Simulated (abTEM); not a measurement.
# Intensity of 100 against tilt in SrHfO₃

SrHfO₃, cubic, space group Pm3̄m (No. 221); a = 4.157 Å. A beam of 200 keV electrons is tilted in steps through the Bragg condition of 100 (1.0 on the axis, a tilt of 3.02 mrad), in a multislice simulation (abTEM) with the atoms at rest. It is also turned 55 mrad off the zone axis [001], so that at the Bragg condition 67 % or more of the intensity stays in the row of reflections through the direct beam and 100.

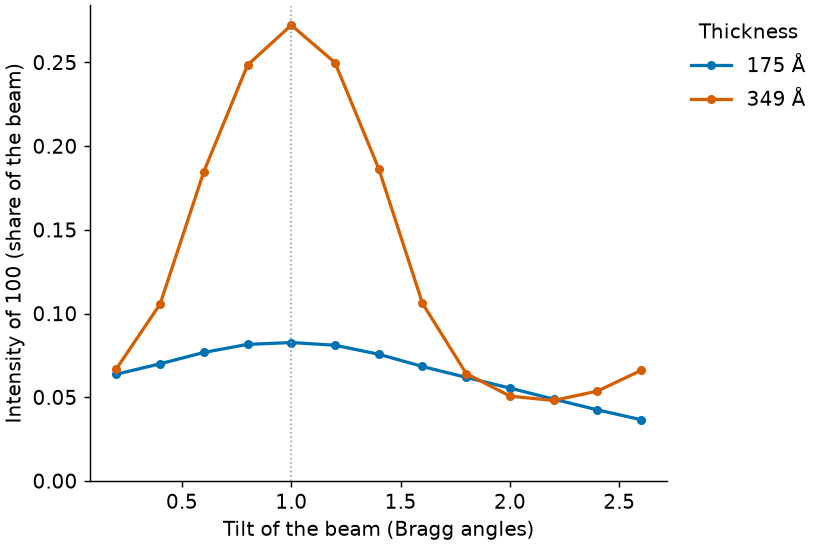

Behind 175 Å the curve is a single broad hump of 8.3 %. Behind 349 Å the highest value shown is 27 %, at the Bragg condition. The structure is taken as given: this run doesn't tell whether it is the form that the compound takes at room conditions.

Measured cost: 22 s on 1 thread of Arm Neoverse V1, shared host (abTEM, rocking curves, SrHfO3).
